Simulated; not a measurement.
## Molecular dynamics, with input and output: CH₆B₂SSi (part 1 of 3)

- system: CH₆B₂SSi
- method: RKS B3LYP-D4/def2-SVP

It belongs to a series of runs on one base structure; here: dynamics from the highest image of the converged band. Figures and captions count atoms from 1; the log counts them from 0 in places.

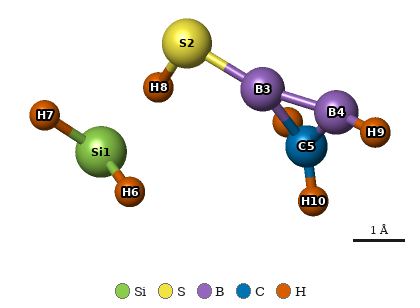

The input geometry (ball-and-stick view, seen at a tilt; atoms are numbered from 1 in the order of the input).

### Results in brief

| quantity | value |
| --- | --- |
| outcome | finished |
| mean temperature over the second half | 1222 K |
| trajectory | 200 steps, 100 fs |
| ensemble | nve |
| temperature in the input | 300.0 K |
| time step | 0.5 fs |
| potential energy (last step) | −21191.9549 eV |
| mean-field energy (last step) | −21191.5278 eV |
| largest force (length of the vector) (last step) | 6.038 eV/Å |
| hardware | 2 threads of AMD EPYC (Zen 3), 12 GiB of memory available, shared host |
| wall time | 10 min (CPU time 20 min) |
| peak memory | 0.26 GiB |

### Remarks

So short a trajectory is not equilibrated.

### Input file
```yaml
crystal:
  periodic: [false, false, false]
  atoms:
    - { symbol: Si, position_ang: [-1.795574, 0.143943, -1.8711] }
    - { symbol: S, position_ang: [0.999778, 0.070103, -1.532996] }
    - { symbol: B, position_ang: [1.07324, 0.114104, 0.230332] }
    - { symbol: B, position_ang: [1.528036, 0.21581, 1.73555] }
    - { symbol: C, position_ang: [0.356111, -0.700609, 1.455271] }
    - { symbol: H, position_ang: [-1.854956, 1.236345, -0.825707] }
    - { symbol: H, position_ang: [-1.558257, 1.008392, -3.091945] }
    - { symbol: H, position_ang: [-0.292227, -0.719508, -1.671871] }
    - { symbol: H, position_ang: [1.802563, 0.876247, 2.692] }
    - { symbol: H, position_ang: [-0.512381, -0.732434, 2.126733] }
    - { symbol: H, position_ang: [0.319167, -1.569393, 0.774334] }
basis:
  gaussian: { orbitals: def2-SVP }
hamiltonian:
  xc: b3lyp
  dispersion: d4
md:
  timestep: 0.5
  n_steps: 200
  ensemble: nve
  temperature: 300.0
  initial_velocities: maxwell_boltzmann
  seed: 10564
```

Run as:
```bash
dft run input.yaml --threads 2 --pin off --max-ram 3072MiB --backend cpu --events-out ev --progress --plain --runs-dir out
```

### The program's output
```
Engine: dft, x86_64-unknown-linux-gnu
Functional definition: B3LYP
  parameter a0 = 0.2
  parameter ax = 0.72
  parameter ac = 0.81
  exchange = (1 - a0 - ax)*slater_x + ax*b88_x + a0*exact_x
  correlation = (1 - ac)*vwn_rpa_c + ac*lyp_c
1173 factors; integrals over basis functions are off by at most 3.7e-4 eV
mean field evaluation 1: about -21182.8503 eV, gradient 5.0e1 eV
mean field evaluation 2: about -21140.0953 eV, gradient 1.0e2 eV
mean field evaluation 4: about -21189.9020 eV, gradient 9.5e0 eV
mean field evaluation 8: about -21190.2008 eV, gradient 5.3e-1 eV
mean field evaluation 16: about -21190.2019 eV, gradient 7.2e-5 eV
mean field -21190.20192195 eV, -778.7255573971 hartree, gradient 7.3e-5 eV, S^2 0.000000; 0 other end points of the search recorded, 0 dependent functions left out
the calculation of the forces begins
reference -21190.20220323 eV, -778.7255677339 hartree; 26, 26 occupied and 82, 82 virtual orbitals, 1173 factors
md step     0: t =     0.00 fs  T =   300.0 K  F+E_penalty+E_count = -21190.65003393 eV  E_kin = 0.349002 eV  conserved = -21190.30103194 eV  (28 SCF iters)
these checks for a lower state are left out or cut short: starts, cluster_reference, orbital_swaps, neighbouring_geometries, increment
1173 factors; integrals over basis functions are off by at most 3.7e-4 eV
mean field -21190.19814752 eV, -778.7254186893 hartree, gradient 2.0e-5 eV, S^2 0.000000; 0 other end points of the search recorded, 0 dependent functions left out
the calculation of the forces begins
reference -21190.19842861 eV, -778.7254290192 hartree; 26, 26 occupied and 82, 82 virtual orbitals, 1173 factors
md step     1: t =     0.50 fs  T =   296.8 K  F+E_penalty+E_count = -21190.64630541 eV  E_kin = 0.345314 eV  conserved = -21190.30099178 eV  (33 SCF iters, 3 dispersion substeps)
[... from here on the SCF iterations and repeated set-up lines of each step are left out, up to the last step ...]
md step     2: t =     1.00 fs  T =   287.7 K  F+E_penalty+E_count = -21190.63563109 eV  E_kin = 0.334740 eV  conserved = -21190.30089117 eV  (32 SCF iters, 3 dispersion substeps)
md step     3: t =     1.50 fs  T =   274.1 K  F+E_penalty+E_count = -21190.61958617 eV  E_kin = 0.318828 eV  conserved = -21190.30075777 eV  (32 SCF iters, 3 dispersion substeps)
md step     4: t =     2.00 fs  T =   257.6 K  F+E_penalty+E_count = -21190.60027455 eV  E_kin = 0.299654 eV  conserved = -21190.30062064 eV  (32 SCF iters, 3 dispersion substeps)
md step     5: t =     2.50 fs  T =   240.1 K  F+E_penalty+E_count = -21190.57985951 eV  E_kin = 0.279353 eV  conserved = -21190.30050604 eV  (32 SCF iters, 3 dispersion substeps)
md step     6: t =     3.00 fs  T =   223.3 K  F+E_penalty+E_count = -21190.56015739 eV  E_kin = 0.259727 eV  conserved = -21190.30043044 eV  (32 SCF iters, 3 dispersion substeps)
md step     7: t =     3.50 fs  T =   208.0 K  F+E_penalty+E_count = -21190.54236893 eV  E_kin = 0.241968 eV  conserved = -21190.30040069 eV  (25 SCF iters, 3 dispersion substeps)
md step     8: t =     4.00 fs  T =   194.7 K  F+E_penalty+E_count = -21190.52697069 eV  E_kin = 0.226558 eV  conserved = -21190.30041282 eV  (25 SCF iters, 3 dispersion substeps)
md step     9: t =     4.50 fs  T =   183.4 K  F+E_penalty+E_count = -21190.51377960 eV  E_kin = 0.213327 eV  conserved = -21190.30045290 eV  (25 SCF iters, 3 dispersion substeps)
md step    10: t =     5.00 fs  T =   173.4 K  F+E_penalty+E_count = -21190.50217947 eV  E_kin = 0.201680 eV  conserved = -21190.30049937 eV  (25 SCF iters, 3 dispersion substeps)
md step    11: t =     5.50 fs  T =   164.1 K  F+E_penalty+E_count = -21190.49146959 eV  E_kin = 0.190942 eV  conserved = -21190.30052746 eV  (25 SCF iters, 3 dispersion substeps)
md step    12: t =     6.00 fs  T =   155.4 K  F+E_penalty+E_count = -21190.48125197 eV  E_kin = 0.180735 eV  conserved = -21190.30051722 eV  (25 SCF iters, 3 dispersion substeps)
md step    13: t =     6.50 fs  T =   147.2 K  F+E_penalty+E_count = -21190.47172473 eV  E_kin = 0.171259 eV  conserved = -21190.30046534 eV  (25 SCF iters, 3 dispersion substeps)
md step    14: t =     7.00 fs  T =   140.4 K  F+E_penalty+E_count = -21190.46372445 eV  E_kin = 0.163334 eV  conserved = -21190.30039034 eV  (25 SCF iters, 3 dispersion substeps)
md step    15: t =     7.50 fs  T =   135.9 K  F+E_penalty+E_count = -21190.45843269 eV  E_kin = 0.158105 eV  conserved = -21190.30032761 eV  (25 SCF iters, 3 dispersion substeps)
md step    16: t =     8.00 fs  T =   134.5 K  F+E_penalty+E_count = -21190.45682122 eV  E_kin = 0.156506 eV  conserved = -21190.30031484 eV  (25 SCF iters, 3 dispersion substeps)
md step    17: t =     8.50 fs  T =   136.4 K  F+E_penalty+E_count = -21190.45908359 eV  E_kin = 0.158715 eV  conserved = -21190.30036902 eV  (25 SCF iters, 3 dispersion substeps)
md step    18: t =     9.00 fs  T =   140.9 K  F+E_penalty+E_count = -21190.46437700 eV  E_kin = 0.163901 eV  conserved = -21190.30047550 eV  (25 SCF iters, 3 dispersion substeps)
md step    19: t =     9.50 fs  T =   146.5 K  F+E_penalty+E_count = -21190.47104471 eV  E_kin = 0.170449 eV  conserved = -21190.30059527 eV  (32 SCF iters, 3 dispersion substeps)
md step    20: t =    10.00 fs  T =   151.7 K  F+E_penalty+E_count = -21190.47721512 eV  E_kin = 0.176531 eV  conserved = -21190.30068442 eV  (29 SCF iters, 3 dispersion substeps)
md step    21: t =    10.50 fs  T =   155.4 K  F+E_penalty+E_count = -21190.48147205 eV  E_kin = 0.180756 eV  conserved = -21190.30071574 eV  (32 SCF iters, 3 dispersion substeps)
md step    22: t =    11.00 fs  T =   157.0 K  F+E_penalty+E_count = -21190.48328254 eV  E_kin = 0.182595 eV  conserved = -21190.30068739 eV  (32 SCF iters, 3 dispersion substeps)
md step    23: t =    11.50 fs  T =   156.8 K  F+E_penalty+E_count = -21190.48304146 eV  E_kin = 0.182423 eV  conserved = -21190.30061891 eV  (32 SCF iters, 3 dispersion substeps)
md step    24: t =    12.00 fs  T =   155.8 K  F+E_penalty+E_count = -21190.48178534 eV  E_kin = 0.181246 eV  conserved = -21190.30053945 eV  (32 SCF iters, 3 dispersion substeps)
md step    25: t =    12.50 fs  T =   155.0 K  F+E_penalty+E_count = -21190.48074204 eV  E_kin = 0.180265 eV  conserved = -21190.30047710 eV  (32 SCF iters, 3 dispersion substeps)
md step    26: t =    13.00 fs  T =   155.1 K  F+E_penalty+E_count = -21190.48088779 eV  E_kin = 0.180436 eV  conserved = -21190.30045133 eV  (32 SCF iters, 3 dispersion substeps)
md step    27: t =    13.50 fs  T =   156.6 K  F+E_penalty+E_count = -21190.48263382 eV  E_kin = 0.182165 eV  conserved = -21190.30046932 eV  (32 SCF iters, 3 dispersion substeps)
md step    28: t =    14.00 fs  T =   159.2 K  F+E_penalty+E_count = -21190.48570129 eV  E_kin = 0.185174 eV  conserved = -21190.30052726 eV  (32 SCF iters, 3 dispersion substeps)
md step    29: t =    14.50 fs  T =   162.1 K  F+E_penalty+E_count = -21190.48918464 eV  E_kin = 0.188574 eV  conserved = -21190.30061021 eV  (32 SCF iters, 3 dispersion substeps)
md step    30: t =    15.00 fs  T =   164.3 K  F+E_penalty+E_count = -21190.49178490 eV  E_kin = 0.191089 eV  conserved = -21190.30069628 eV  (32 SCF iters, 3 dispersion substeps)
md step    31: t =    15.50 fs  T =   164.5 K  F+E_penalty+E_count = -21190.49216277 eV  E_kin = 0.191403 eV  conserved = -21190.30075945 eV  (32 SCF iters, 3 dispersion substeps)
md step    32: t =    16.00 fs  T =   162.1 K  F+E_penalty+E_count = -21190.48935267 eV  E_kin = 0.188577 eV  conserved = -21190.30077558 eV  (32 SCF iters, 3 dispersion substeps)
md step    33: t =    16.50 fs  T =   156.8 K  F+E_penalty+E_count = -21190.48314268 eV  E_kin = 0.182414 eV  conserved = -21190.30072916 eV  (32 SCF iters, 3 dispersion substeps)
md step    34: t =    17.00 fs  T =   149.3 K  F+E_penalty+E_count = -21190.47430064 eV  E_kin = 0.173677 eV  conserved = -21190.30062329 eV  (32 SCF iters, 3 dispersion substeps)
md step    35: t =    17.50 fs  T =   141.0 K  F+E_penalty+E_count = -21190.46451355 eV  E_kin = 0.164030 eV  conserved = -21190.30048308 eV  (25 SCF iters, 3 dispersion substeps)
md step    36: t =    18.00 fs  T =   133.8 K  F+E_penalty+E_count = -21190.45598353 eV  E_kin = 0.155631 eV  conserved = -21190.30035208 eV  (25 SCF iters, 3 dispersion substeps)
md step    37: t =    18.50 fs  T =   129.4 K  F+E_penalty+E_count = -21190.45075948 eV  E_kin = 0.150486 eV  conserved = -21190.30027367 eV  (25 SCF iters, 3 dispersion substeps)
md step    38: t =    19.00 fs  T =   128.8 K  F+E_penalty+E_count = -21190.45006303 eV  E_kin = 0.149790 eV  conserved = -21190.30027326 eV  (25 SCF iters, 3 dispersion substeps)
md step    39: t =    19.50 fs  T =   132.0 K  F+E_penalty+E_count = -21190.45390589 eV  E_kin = 0.153562 eV  conserved = -21190.30034419 eV  (25 SCF iters, 3 dispersion substeps)
md step    40: t =    20.00 fs  T =   138.2 K  F+E_penalty+E_count = -21190.46118496 eV  E_kin = 0.160731 eV  conserved = -21190.30045391 eV  (29 SCF iters, 3 dispersion substeps)
md step    41: t =    20.50 fs  T =   145.8 K  F+E_penalty+E_count = -21190.47017741 eV  E_kin = 0.169616 eV  conserved = -21190.30056149 eV  (25 SCF iters, 3 dispersion substeps)
md step    42: t =    21.00 fs  T =   153.5 K  F+E_penalty+E_count = -21190.47916995 eV  E_kin = 0.178533 eV  conserved = -21190.30063672 eV  (25 SCF iters, 3 dispersion substeps)
md step    43: t =    21.50 fs  T =   160.1 K  F+E_penalty+E_count = -21190.48693625 eV  E_kin = 0.186267 eV  conserved = -21190.30066956 eV  (32 SCF iters, 3 dispersion substeps)
md step    44: t =    22.00 fs  T =   165.3 K  F+E_penalty+E_count = -21190.49291350 eV  E_kin = 0.192247 eV  conserved = -21190.30066686 eV  (32 SCF iters, 3 dispersion substeps)
md step    45: t =    22.50 fs  T =   168.9 K  F+E_penalty+E_count = -21190.49710427 eV  E_kin = 0.196458 eV  conserved = -21190.30064651 eV  (32 SCF iters, 3 dispersion substeps)
md step    46: t =    23.00 fs  T =   171.2 K  F+E_penalty+E_count = -21190.49981565 eV  E_kin = 0.199190 eV  conserved = -21190.30062526 eV  (32 SCF iters, 3 dispersion substeps)
md step    47: t =    23.50 fs  T =   172.6 K  F+E_penalty+E_count = -21190.50138291 eV  E_kin = 0.200766 eV  conserved = -21190.30061642 eV  (32 SCF iters, 3 dispersion substeps)
md step    48: t =    24.00 fs  T =   173.1 K  F+E_penalty+E_count = -21190.50195974 eV  E_kin = 0.201334 eV  conserved = -21190.30062534 eV  (32 SCF iters, 3 dispersion substeps)
md step    49: t =    24.50 fs  T =   172.6 K  F+E_penalty+E_count = -21190.50142699 eV  E_kin = 0.200777 eV  conserved = -21190.30064971 eV  (32 SCF iters, 3 dispersion substeps)
md step    50: t =    25.00 fs  T =   170.8 K  F+E_penalty+E_count = -21190.49942200 eV  E_kin = 0.198741 eV  conserved = -21190.30068056 eV  (32 SCF iters, 3 dispersion substeps)
md step    51: t =    25.50 fs  T =   167.4 K  F+E_penalty+E_count = -21190.49547423 eV  E_kin = 0.194768 eV  conserved = -21190.30070600 eV  (32 SCF iters, 3 dispersion substeps)
md step    52: t =    26.00 fs  T =   162.0 K  F+E_penalty+E_count = -21190.48921030 eV  E_kin = 0.188501 eV  conserved = -21190.30070978 eV  (32 SCF iters, 3 dispersion substeps)
md step    53: t =    26.50 fs  T =   154.7 K  F+E_penalty+E_count = -21190.48060131 eV  E_kin = 0.179923 eV  conserved = -21190.30067874 eV  (32 SCF iters, 3 dispersion substeps)
md step    54: t =    27.00 fs  T =   145.8 K  F+E_penalty+E_count = -21190.47017827 eV  E_kin = 0.169573 eV  conserved = -21190.30060541 eV  (32 SCF iters, 3 dispersion substeps)
md step    55: t =    27.50 fs  T =   136.4 K  F+E_penalty+E_count = -21190.45913969 eV  E_kin = 0.158644 eV  conserved = -21190.30049549 eV  (32 SCF iters, 3 dispersion substeps)
md step    56: t =    28.00 fs  T =   128.0 K  F+E_penalty+E_count = -21190.44924827 eV  E_kin = 0.148876 eV  conserved = -21190.30037202 eV  (25 SCF iters, 3 dispersion substeps)
md step    57: t =    28.50 fs  T =   122.2 K  F+E_penalty+E_count = -21190.44245955 eV  E_kin = 0.142187 eV  conserved = -21190.30027234 eV  (25 SCF iters, 3 dispersion substeps)
md step    58: t =    29.00 fs  T =   120.4 K  F+E_penalty+E_count = -21190.44033822 eV  E_kin = 0.140103 eV  conserved = -21190.30023477 eV  (25 SCF iters, 3 dispersion substeps)
md step    59: t =    29.50 fs  T =   123.1 K  F+E_penalty+E_count = -21190.44346844 eV  E_kin = 0.143189 eV  conserved = -21190.30027973 eV  (24 SCF iters, 3 dispersion substeps)
md step    60: t =    30.00 fs  T =   129.6 K  F+E_penalty+E_count = -21190.45114392 eV  E_kin = 0.150747 eV  conserved = -21190.30039648 eV  (30 SCF iters, 3 dispersion substeps)
md step    61: t =    30.50 fs  T =   138.4 K  F+E_penalty+E_count = -21190.46153318 eV  E_kin = 0.160987 eV  conserved = -21190.30054575 eV  (32 SCF iters, 3 dispersion substeps)
md step    62: t =    31.00 fs  T =   147.5 K  F+E_penalty+E_count = -21190.47227995 eV  E_kin = 0.171602 eV  conserved = -21190.30067810 eV  (32 SCF iters, 3 dispersion substeps)
md step    63: t =    31.50 fs  T =   155.2 K  F+E_penalty+E_count = -21190.48126985 eV  E_kin = 0.180516 eV  conserved = -21190.30075377 eV  (32 SCF iters, 3 dispersion substeps)
md step    64: t =    32.00 fs  T =   160.3 K  F+E_penalty+E_count = -21190.48724431 eV  E_kin = 0.186486 eV  conserved = -21190.30075814 eV  (32 SCF iters, 3 dispersion substeps)
md step    65: t =    32.50 fs  T =   162.8 K  F+E_penalty+E_count = -21190.49004938 eV  E_kin = 0.189349 eV  conserved = -21190.30070036 eV  (33 SCF iters, 3 dispersion substeps)
md step    66: t =    33.00 fs  T =   163.2 K  F+E_penalty+E_count = -21190.49050991 eV  E_kin = 0.189905 eV  conserved = -21190.30060529 eV  (33 SCF iters, 3 dispersion substeps)
md step    67: t =    33.50 fs  T =   162.9 K  F+E_penalty+E_count = -21190.49004894 eV  E_kin = 0.189546 eV  conserved = -21190.30050343 eV  (34 SCF iters, 3 dispersion substeps)
md step    68: t =    34.00 fs  T =   163.1 K  F+E_penalty+E_count = -21190.49021314 eV  E_kin = 0.189791 eV  conserved = -21190.30042184 eV  (33 SCF iters, 3 dispersion substeps)
md step    69: t =    34.50 fs  T =   164.9 K  F+E_penalty+E_count = -21190.49224263 eV  E_kin = 0.191863 eV  conserved = -21190.30037946 eV  (34 SCF iters, 3 dispersion substeps)
md step    70: t =    35.00 fs  T =   168.8 K  F+E_penalty+E_count = -21190.49676831 eV  E_kin = 0.196384 eV  conserved = -21190.30038422 eV  (33 SCF iters, 3 dispersion substeps)
md step    71: t =    35.50 fs  T =   174.7 K  F+E_penalty+E_count = -21190.50367870 eV  E_kin = 0.203245 eV  conserved = -21190.30043344 eV  (34 SCF iters, 3 dispersion substeps)
md step    72: t =    36.00 fs  T =   181.9 K  F+E_penalty+E_count = -21190.51216368 eV  E_kin = 0.211650 eV  conserved = -21190.30051397 eV  (33 SCF iters, 3 dispersion substeps)
md step    73: t =    36.50 fs  T =   189.4 K  F+E_penalty+E_count = -21190.52092595 eV  E_kin = 0.220321 eV  conserved = -21190.30060475 eV  (33 SCF iters, 3 dispersion substeps)
md step    74: t =    37.00 fs  T =   195.9 K  F+E_penalty+E_count = -21190.52852373 eV  E_kin = 0.227844 eV  conserved = -21190.30068000 eV  (33 SCF iters, 3 dispersion substeps)
md step    75: t =    37.50 fs  T =   200.3 K  F+E_penalty+E_count = -21190.53377910 eV  E_kin = 0.233064 eV  conserved = -21190.30071545 eV  (34 SCF iters, 3 dispersion substeps)
md step    76: t =    38.00 fs  T =   202.4 K  F+E_penalty+E_count = -21190.53614601 eV  E_kin = 0.235447 eV  conserved = -21190.30069868 eV  (34 SCF iters, 3 dispersion substeps)
md step    77: t =    38.50 fs  T =   202.2 K  F+E_penalty+E_count = -21190.53589758 eV  E_kin = 0.235262 eV  conserved = -21190.30063576 eV  (34 SCF iters, 3 dispersion substeps)
md step    78: t =    39.00 fs  T =   200.7 K  F+E_penalty+E_count = -21190.53402265 eV  E_kin = 0.233471 eV  conserved = -21190.30055174 eV  (34 SCF iters, 3 dispersion substeps)
md step    79: t =    39.50 fs  T =   198.9 K  F+E_penalty+E_count = -21190.53182458 eV  E_kin = 0.231341 eV  conserved = -21190.30048335 eV  (29 SCF iters, 3 dispersion substeps)
md step    80: t =    40.00 fs  T =   197.6 K  F+E_penalty+E_count = -21190.53036593 eV  E_kin = 0.229907 eV  conserved = -21190.30045872 eV  (33 SCF iters, 3 dispersion substeps)
md step    81: t =    40.50 fs  T =   197.3 K  F+E_penalty+E_count = -21190.53003722 eV  E_kin = 0.229555 eV  conserved = -21190.30048247 eV  (34 SCF iters, 3 dispersion substeps)
md step    82: t =    41.00 fs  T =   197.7 K  F+E_penalty+E_count = -21190.53048413 eV  E_kin = 0.229951 eV  conserved = -21190.30053283 eV  (34 SCF iters, 3 dispersion substeps)
md step    83: t =    41.50 fs  T =   198.0 K  F+E_penalty+E_count = -21190.53093736 eV  E_kin = 0.230364 eV  conserved = -21190.30057372 eV  (34 SCF iters, 3 dispersion substeps)
md step    84: t =    42.00 fs  T =   197.9 K  F+E_penalty+E_count = -21190.53076016 eV  E_kin = 0.230186 eV  conserved = -21190.30057436 eV  (34 SCF iters, 3 dispersion substeps)
```
